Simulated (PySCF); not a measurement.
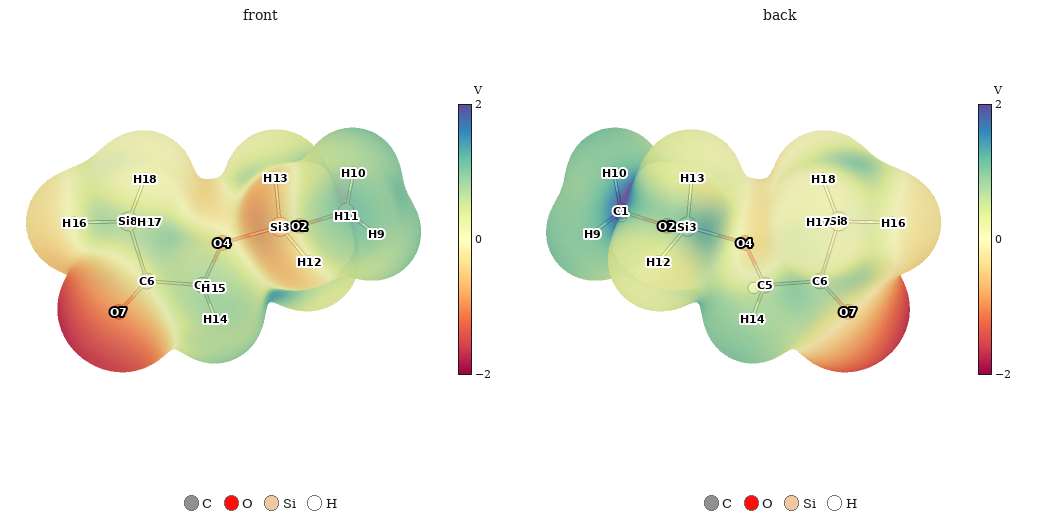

*C₃H₁₀O₃Si₂ (SMILES CO[SiH2]OCC(=O)[SiH3]). The molecular electrostatic potential painted on the density surface at 0.002 e/bohr³, seen from the front and from behind; red is negative and blue positive.*

Geometry: GFN2-xTB.

Computed with PySCF 2.14.0, PBE0/pcSseg-1, SCF density, gas phase, non-relativistic.

```xyz
18

C     3.3920    0.5984   -0.3323
O     2.0240    0.3556   -0.1907
Si    1.0401   -0.5430   -1.1117
O    -0.4546   -0.3470   -0.5163
C    -0.8869   -0.5554    0.7958
C    -2.3339   -0.1275    0.8530
O    -2.9958   -0.1788    1.8610
Si   -2.9397    0.4812   -0.8644
H     3.9598   -0.3334   -0.2850
H     3.6006    1.0843   -1.2878
H     3.7040    1.2532    0.4819
H     1.4612   -1.9460   -1.0516
H     0.8606   -0.0316   -2.4604
H    -0.7995   -1.6131    1.0736
H    -0.2890    0.0281    1.5046
H    -4.3494    0.8310   -0.6732
H    -2.8207   -0.6147   -1.8207
H    -2.1816    1.6650   -1.2520
```

Q: Describe the electrostatic potential map.

A: The most negative region (about −1.7 V) lies over O7, the most positive (about +1.9 V) over Si3. O7 is a likely acceptor of a hydrogen bond.

Q: How polar is the molecule by this calculation?

A: Its dipole moment is 4.51 D.

The PBE0/pcSseg-1 NMR shielding run behind this (18 atoms in its input) took 1.8 min of wall time on one thread of Intel Xeon at 2.5 GHz, with a peak memory of 0.87 GiB. The host was shared with other jobs.
